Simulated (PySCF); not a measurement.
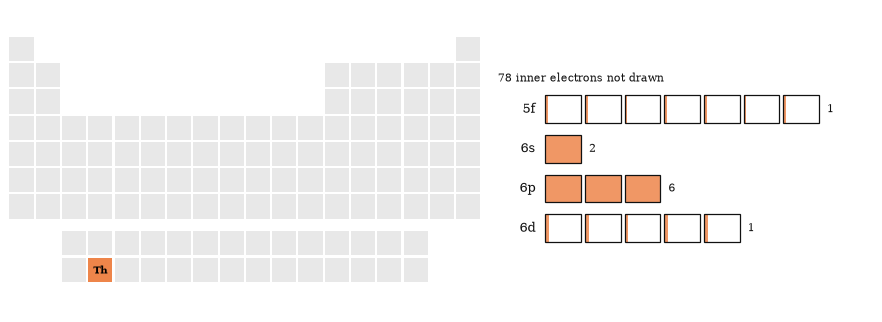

Figure 1. Left, the place of thorium in the periodic table; right, the outer shells of the nominal configuration: a box for each of the 2l + 1 orbitals, shaded by the share of the shell that is filled, with the electron count at the right.

**Atomic calculation, with input and output: Th²⁺**

Th²⁺, configuration 1s2 2s2 2p6 3s2 3p6 3d10 4s2 4p6 4d10 4f14 5s2 5p6 5d10 5f1 6s2 6p6 6d1, multiplicity 3. Computed at this level: unrestricted LDA, cc-pVDZ-X2C, spin-free X2C-1e, Gaussian nucleus (PySCF).

**Input file**
```python
from pyscf import gto, scf, dft, mp, cc
import basis_set_exchange as bse
mol = gto.M(atom="Th 0 0 0", charge=2, spin=2, symmetry="D2h",
            basis=gto.basis.parse(bse.get_basis("cc-pVDZ-X2C", elements=["Th"], fmt="nwchem")),
            nucmod="G")
mf = dft.UKS(mol, xc="LDA,VWN").sfx2c1e()
mf.irrep_nelec = {'Ag': (13, 12), 'B1g': (3, 3), 'B2g': (3, 3), 'B3g': (3, 3), 'Au': (1, 1), 'B1u': (7, 7), 'B2u': (8, 7), 'B3u': (7, 7)}
mf.kernel()
```

The script is an equivalent of what the driver set up; the driver started from orbitals of its own, so the log can be shorter than this script's would be, and it computed the properties (radii, ⟨L²⟩, response) afterwards. It held the occupations shell by shell, which the script's counts by irreducible representation don't always enforce.

Hardware: 1 CPU thread, shared host.

**Output (extracts)**
```
damping factor = 0
level_shift factor = 0
DIIS = <class 'pyscf.scf.diis.CDIIS'>
diis_start_cycle = 1
diis_space = 10
diis_damp = 0
SCF conv_tol = 1e-09
SCF conv_tol_grad = None
number electrons alpha = 45  beta = 43
XC functionals = LDA,VWN
    P. A. M. Dirac.,  Math. Proc. Cambridge Philos. Soc. 26, 376 (1930)
    F. Bloch.,  Z. Phys. 57, 545 (1929)
    S. H. Vosko, L. Wilk, and M. Nusair.,  Can. J. Phys. 58, 1200 (1980)
cycle= 1 E= -26436.3537574244  delta_E= -0.016  |g|= 0.046  |ddm|= 1.32
cycle= 2 E= -26436.348233597  delta_E= 0.00552  |g|= 0.0656  |ddm|= 1.99
cycle= 3 E= -26436.3501849492  delta_E= -0.00195  |g|= 0.0389  |ddm|= 0.334
cycle= 4 E= -26436.3499778459  delta_E= 0.000207  |g|= 0.0356  |ddm|= 1.12
cycle= 5 E= -26436.3532248374  delta_E= -0.00325  |g|= 0.0489  |ddm|= 1.58
cycle= 6 E= -26436.351742522  delta_E= 0.00148  |g|= 0.0454  |ddm|= 0.559
cycle= 7 E= -26436.3519107835  delta_E= -0.000168  |g|= 0.0482  |ddm|= 0.106
cycle= 8 E= -26436.3505827852  delta_E= 0.00133  |g|= 0.00934  |ddm|= 1.51
cycle= 9 E= -26436.3538072009  delta_E= -0.00322  |g|= 0.0356  |ddm|= 1.78
cycle= 10 E= -26436.3547638608  delta_E= -0.000957  |g|= 0.0348  |ddm|= 0.356
cycle= 11 E= -26436.3501341924  delta_E= 0.00463  |g|= 0.0481  |ddm|= 2.35
cycle= 12 E= -26436.3503946529  delta_E= -0.00026  |g|= 0.04  |ddm|= 0.227
cycle= 13 E= -26436.3509589031  delta_E= -0.000564  |g|= 0.0241  |ddm|= 1.73
cycle= 14 E= -26436.3506291871  delta_E= 0.00033  |g|= 0.0191  |ddm|= 1.26
cycle= 15 E= -26436.3528992253  delta_E= -0.00227  |g|= 0.035  |ddm|= 1.87
cycle= 16 E= -26436.3503114533  delta_E= 0.00259  |g|= 0.0424  |ddm|= 2.19
cycle= 17 E= -26436.3506181079  delta_E= -0.000307  |g|= 0.0138  |ddm|= 0.827
cycle= 18 E= -26436.3538966744  delta_E= -0.00328  |g|= 0.0356  |ddm|= 1.94
cycle= 19 E= -26436.3539129594  delta_E= -1.63e-05  |g|= 0.0356  |ddm|= 0.00614
cycle= 20 E= -26436.3530077988  delta_E= 0.000905  |g|= 0.0347  |ddm|= 0.306
cycle= 21 E= -26436.3526464527  delta_E= 0.000361  |g|= 0.0338  |ddm|= 0.122
cycle= 22 E= -26436.3506210197  delta_E= 0.00203  |g|= 0.0125  |ddm|= 1.65
cycle= 23 E= -26436.3506304634  delta_E= -9.44e-06  |g|= 0.00306  |ddm|= 0.428
cycle= 24 E= -26436.3505268639  delta_E= 0.000104  |g|= 0.0289  |ddm|= 0.868
cycle= 25 E= -26436.3506252187  delta_E= -9.84e-05  |g|= 0.00869  |ddm|= 0.556
cycle= 26 E= -26436.350349613  delta_E= 0.000276  |g|= 0.0402  |ddm|= 0.877
cycle= 27 E= -26436.3503438047  delta_E= 5.81e-06  |g|= 0.0405  |ddm|= 0.0102
cycle= 28 E= -26436.3503294015  delta_E= 1.44e-05  |g|= 0.0411  |ddm|= 0.018
cycle= 29 E= -26436.3504689572  delta_E= -0.00014  |g|= 0.0332  |ddm|= 0.245
cycle= 30 E= -26436.3503727112  delta_E= 9.62e-05  |g|= 0.0386  |ddm|= 0.158
cycle= 31 E= -26436.3506271262  delta_E= -0.000254  |g|= 0.000101  |ddm|= 1.03
cycle= 32 E= -26436.3504537944  delta_E= 0.000173  |g|= 0.0351  |ddm|= 0.958
cycle= 33 E= -26436.3503093618  delta_E= 0.000144  |g|= 0.0427  |ddm|= 0.249
cycle= 34 E= -26436.3505382537  delta_E= -0.000229  |g|= 0.0288  |ddm|= 0.429
cycle= 35 E= -26436.3506272138  delta_E= -8.9e-05  |g|= 0.0124  |ddm|= 0.455
cycle= 36 E= -26436.3505768592  delta_E= 5.04e-05  |g|= 0.0245  |ddm|= 0.332
cycle= 37 E= -26436.3505013374  delta_E= 7.55e-05  |g|= 0.0319  |ddm|= 0.216
cycle= 38 E= -26436.3506283979  delta_E= -0.000127  |g|= 0.00371  |ddm|= 0.773
cycle= 39 E= -26436.3506305165  delta_E= -2.12e-06  |g|= 0.00905  |ddm|= 0.15
cycle= 40 E= -26436.3506305377  delta_E= -2.11e-08  |g|= 0.00792  |ddm|= 0.031
cycle= 41 E= -26436.3506463932  delta_E= -1.59e-05  |g|= 0.00869  |ddm|= 0.474
cycle= 42 E= -26436.3506352119  delta_E= 1.12e-05  |g|= 0.00603  |ddm|= 0.0785
cycle= 43 E= -26436.3506284524  delta_E= 6.76e-06  |g|= 0.00396  |ddm|= 0.286
cycle= 44 E= -26436.3506271484  delta_E= 1.3e-06  |g|= 0.000387  |ddm|= 0.123
cycle= 45 E= -26436.3506271274  delta_E= 2.1e-08  |g|= 0.000102  |ddm|= 0.0082
cycle= 46 E= -26436.3506271292  delta_E= -1.78e-09  |g|= 0.000158  |ddm|= 0.00742
cycle= 47 E= -26436.3506271273  delta_E= 1.88e-09  |g|= 0.000103  |ddm|= 0.00743
cycle= 48 E= -26436.3506271261  delta_E= 1.27e-09  |g|= 3.42e-05  |ddm|= 0.00196
cycle= 49 E= -26436.3506271259  delta_E= 1.24e-10  |g|= 1.81e-05  |ddm|= 0.00046
converged SCF energy = -26436.3506271259  <S^2> = 2.0005753  2S+1 = 3.0003835
```

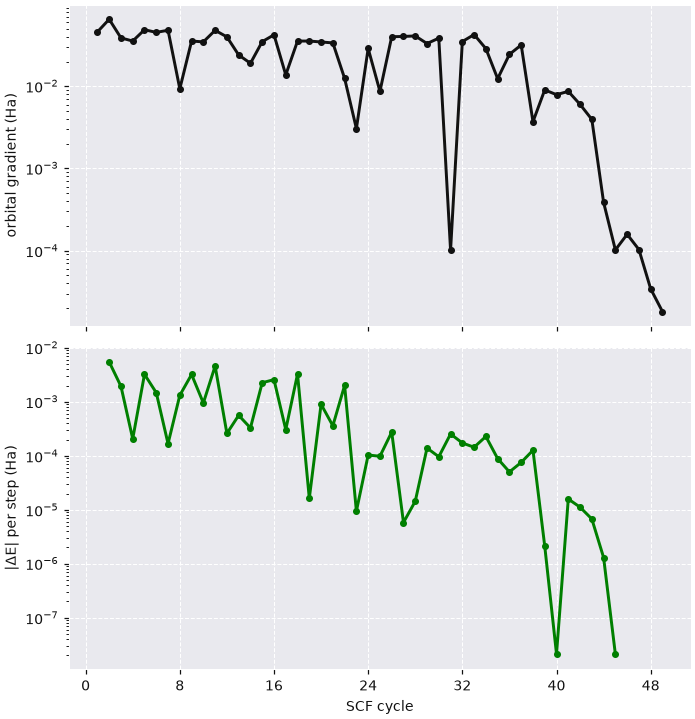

Figure 2. Convergence: orbital gradient and change of the energy from step to step (the smallest changes aren't drawn) against the SCF cycle. The residual lingers near 0.03 from about step 9 to 22 before it falls again. It goes from 0.046 to 1.8×10⁻⁵ in 49 steps.

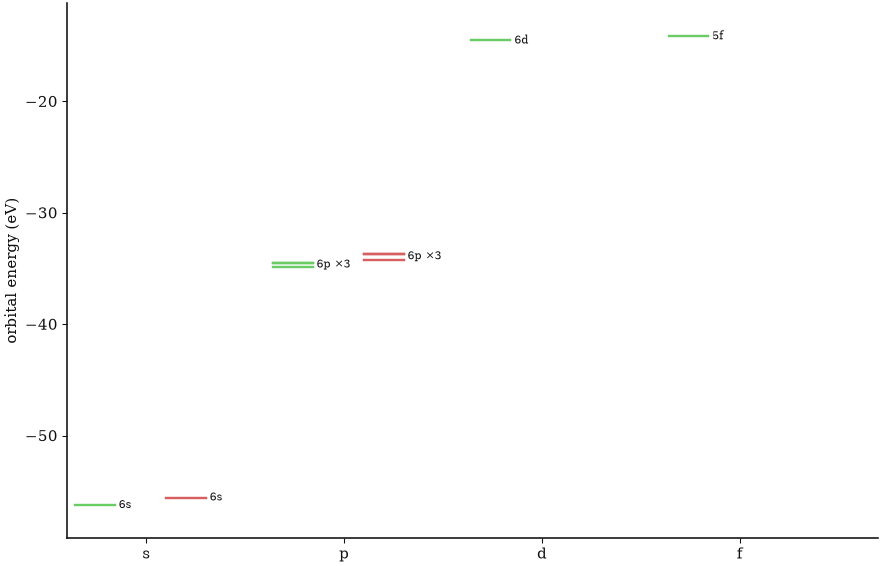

Figure 3. Orbital energies of the mean field, from the top down to −56.2 eV, by angular momentum, α spin at the left of each column and β at the right; ×n counts the orbitals under one label. Empty levels that the record names by l alone aren't drawn. The highest filled orbital is 5f α at −14.2 eV, the lowest empty one s α at −14.5 eV.

**Results in brief**

| quantity | value |
| --- | --- |
| outcome | converged |
| total energy | −26436.3506 hartree |
| ⟨S²⟩ | 2.001 |
| ⟨L²⟩ | 17.80 |
| SCF iterations | 49 |
| CPU time | 14 s (integrals apart) |

**Remarks**

The driver held the occupations shell by shell, and empty s and f levels lie below the filled 5f. ⟨L²⟩ departs from that of the intended term, so the determinant mixes terms.
